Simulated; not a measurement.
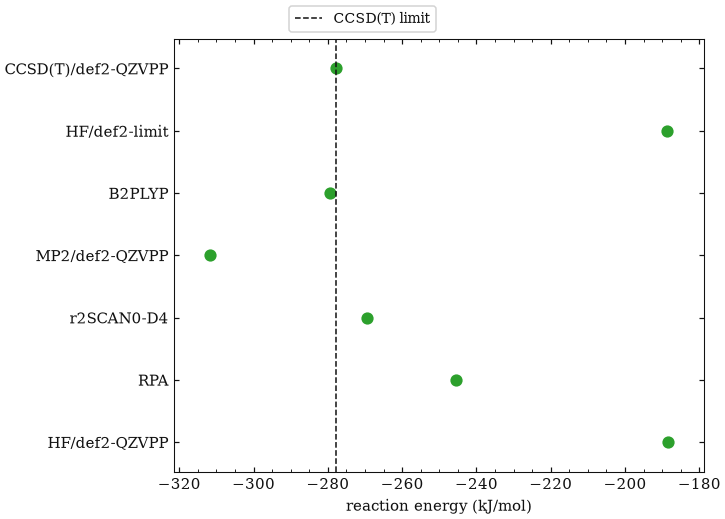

Electronic reaction energy of MgH₂ ([MgH2]) + F ([F]) [doublet] → MgH ([MgH]) [doublet] + HF (F) (SMILES in brackets) at several levels (functionals in def2-TZVPP unless a basis is named), isolated molecules at PBE0-D4 triple-zeta geometries, minima by their frequencies, no zero-point or thermal terms. The line is frozen-core CCSD(T) at the basis limit (MP2 extrapolated from triple and quadruple zeta, plus CCSD(T) less MP2 in a smaller set). B2PLYP and RPA hold a correlation term that converges slowly with the basis, so part of the distance to the limit is basis error. No dispersion term is added to B2PLYP. The distance of CCSD(T)/def2-QZVPP and MP2/def2-QZVPP to the limit includes basis error.

Q: What range do the values span, the line included?

A: From −311.6 kJ/mol (MP2/def2-QZVPP) to −188.6 kJ/mol (HF/def2-QZVPP).

Q: Give the values.

A:
| level | kJ/mol | less CCSD(T) limit |
| --- | --- | --- |
| CCSD(T)/def2-QZVPP | −277.9 | −0.1 |
| HF/def2-limit | −188.8 | 89.0 |
| B2PLYP | −279.4 | −1.7 |
| MP2/def2-QZVPP | −311.6 | −33.8 |
| r2SCAN0-D4 | −269.6 | 8.2 |
| RPA | −245.6 | 32.1 |
| HF/def2-QZVPP | −188.6 | 89.2 |
| CCSD(T) limit | −277.8 | 0.0 |

Caveats: outer-core shells are correlated without core-valence functions, which makes the correlated values less sure.
